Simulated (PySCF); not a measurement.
## PdCl₄: frequency calculation

The run: frequency calculation of PdCl₄. Method and program: RKS-based PBE0, Pd x2c-TZVPall, Cl x2c-TZVPall; spin-free X2C-1e, Gaussian nucleus; density fitting (PySCF 2.14.0).

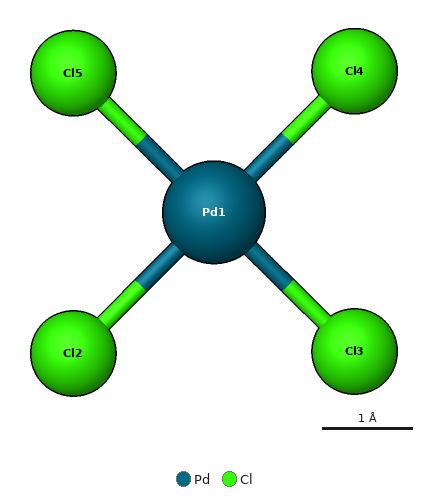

Fig. 1: The structure (ball-and-stick view, seen on its broad side; atoms are numbered from 1 in the order of the input). Sticks mark near contacts.

Input:
```python
from pyscf import gto, scf, dft
mol = gto.M(atom='''
Pd     0.000000     0.000000    -0.000000
Cl     2.227118    -0.007800    -0.000000
Cl    -0.007800     2.227118     0.000000
Cl    -2.227118     0.007800     0.000000
Cl     0.007800    -2.227118    -0.000000''',
    basis={'Pd': 'x2c-TZVPall', 'Cl': 'x2c-TZVPall'},
    nucmod='G',
    charge=0, spin=0)
mf = dft.RKS(mol, xc='PBE0')
mf.grids.atom_grid = (75, 302)
aux = {'Pd': 'AutoAux', 'Cl': 'AutoAux'}  # AutoAux: made from the orbital basis by basis_set_exchange (get_aux=1)
mf = mf.density_fit(auxbasis=aux).sfx2c1e()
mf.conv_tol = 1e-09
mf.diis_space = 10
mf.max_cycle = 60
mf.verbose = 4
mf.kernel()
```

The script is an equivalent of the set-up of the self-consistent field. The run itself was carried out by a driver, which started from the orbitals of the step before it where there was one and computed the further properties.

Launched with:
```bash
OMP_NUM_THREADS=8 python axn.py task.json out
```

What the program printed:
```
init E= -6890.88518138131
  HOMO = -0.327149310396215  LUMO = -0.280440968325676  gap/eV = 1.27100
cycle= 1 E= -6890.88518138011  delta_E= 1.2e-09  |g|= 7.08e-05  |ddm|= 7.22e-05
  HOMO = -0.327149089633682  LUMO = -0.280447799009354  gap/eV = 1.27081
cycle= 2 E= -6890.88518135917  delta_E= 2.09e-08  |g|= 0.000297  |ddm|= 0.000301
  HOMO = -0.327149281425679  LUMO = -0.280442375422245  gap/eV = 1.27096
cycle= 3 E= -6890.88518138134  delta_E= -2.22e-08  |g|= 1.19e-05  |ddm|= 0.000246
  HOMO = -0.327149280896379  LUMO = -0.280442294892324  gap/eV = 1.27096
cycle= 4 E= -6890.88518138138  delta_E= -4.27e-11  |g|= 1.29e-06  |ddm|= 1.3e-05
  HOMO = -0.327149269699063  LUMO = -0.280442372641858  gap/eV = 1.27096
Extra cycle  E= -6890.88518138137  delta_E= 9.09e-12  |g|= 5.03e-06  |ddm|= 5.78e-06
converged SCF energy = -6890.88518138137
```

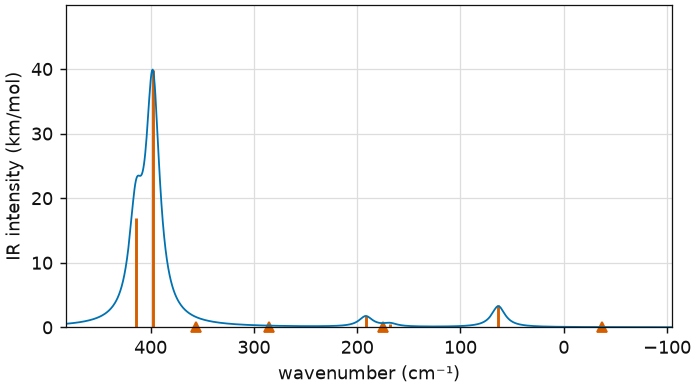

Fig. 2: Harmonic infrared spectrum, unscaled: sticks (degenerate modes added up, dark ones marked on the axis) with a Lorentzian envelope of 16 cm⁻¹ full width, scaled to the tallest stick; imaginary modes are drawn at negative wavenumbers. 9 modes from 37i to 414 cm⁻¹, 1 imaginary beyond 8i (37i cm⁻¹): not a clean minimum; so soft a mode can be a shallow saddle, an incomplete relaxation or noise of the force constants. The strongest line is at 398 cm⁻¹ (40 km/mol). All modes, in cm⁻¹ (km/mol): 37i (0.0), 63 (3.5), 168 (0.5), 175 (0.0), 192 (1.8), 285 (0.0), 356 (0.0), 398 (40), 414 (16.9).

Results in brief:

```json
{"quantity": "outcome", "value": "converged"}
{"quantity": "total energy", "value": "−6890.885181 hartree"}
{"quantity": "HOMO", "value": "−8.90 eV"}
{"quantity": "LUMO", "value": "−7.63 eV"}
{"quantity": "zero-point energy", "value": "0.004674 hartree"}
{"quantity": "dipole moment", "value": "0.00 D"}
{"quantity": "wavenumbers, lowest and highest", "value": "37i and 414 cm⁻¹"}
{"quantity": "hardware", "value": "8 threads of Intel Xeon (Sapphire Rapids), 192 GiB of memory available, shared host"}
{"quantity": "wall time", "value": "3.8 min (CPU time 18 min)"}
{"quantity": "peak memory", "value": "3 GiB"}
```
